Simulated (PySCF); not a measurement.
System: C7H18NP (SMILES CN(C)CPC(C)(C)C).

```xyz
27

C     3.3505    0.8546   -0.0620
N     2.3596   -0.1657    0.2080
C     2.7650   -1.4487   -0.3213
C     1.0421    0.2129   -0.2616
P    -0.1962   -0.8512    0.6488
C    -1.8455   -0.0226    0.2223
C    -1.8198    1.5005    0.3271
C    -2.2358   -0.4488   -1.1926
C    -2.8567   -0.5852    1.2242
H     3.0512    1.7866    0.4163
H     4.3033    0.5397    0.3620
H     3.4904    1.0397   -1.1393
H     3.7107   -1.7415    0.1327
H     2.0081   -2.1898   -0.0632
H     2.8857   -1.4345   -1.4165
H     0.8740    1.2651   -0.0213
H     0.9296    0.0782   -1.3534
H    -0.0287   -0.1677    1.8609
H    -1.2339    1.9443   -0.4748
H    -2.8351    1.8887    0.2504
H    -1.4071    1.8192    1.2833
H    -1.5231   -0.0691   -1.9229
H    -3.2224   -0.0646   -1.4482
H    -2.2592   -1.5348   -1.2691
H    -3.8585   -0.2209    1.0006
H    -2.5990   -0.2846    2.2384
H    -2.8692   -1.6731    1.1846
```

Geometry: GFN2-xTB.

Level of theory: PBE0/pcSseg-1, SCF density, gas phase, non-relativistic in PySCF.

Q: Predict the electron density and electron localisation function between the atoms.

A: C–N (1.45 Å): ρ is about 1.9 e/Å³ halfway; the ELF peaks at about 0.90 between the atoms: localised, covalent bonding.
C–H (1.09 Å): the density is about 2 e/Å³ at the midpoint; the ELF climbs to about 1 towards the hydrogen, as it does in any bond to H (a covalent bond by its length).

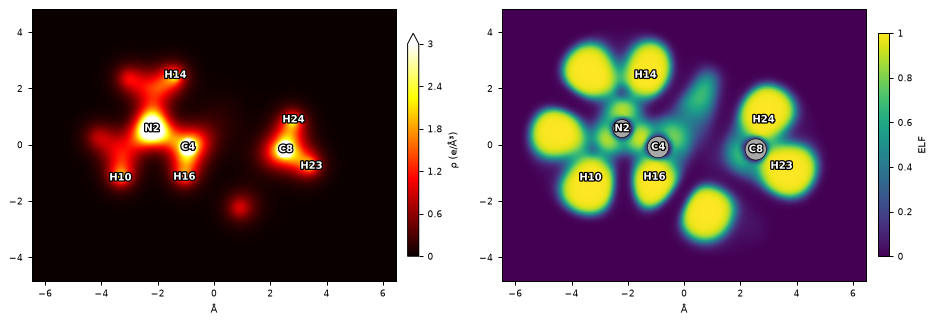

Computed electron density and electron localisation function on the plane of atoms H23, C8 and H24, in this order. Grey discs cover the atomic cores in the ELF map. 

Timing: the PBE0/pcSseg-1 NMR shielding run behind this (27 atoms in its input) took 87 s (wall time) on one thread of Arm Neoverse V1, with a peak memory of 1.2 GiB. The host was shared with other jobs.
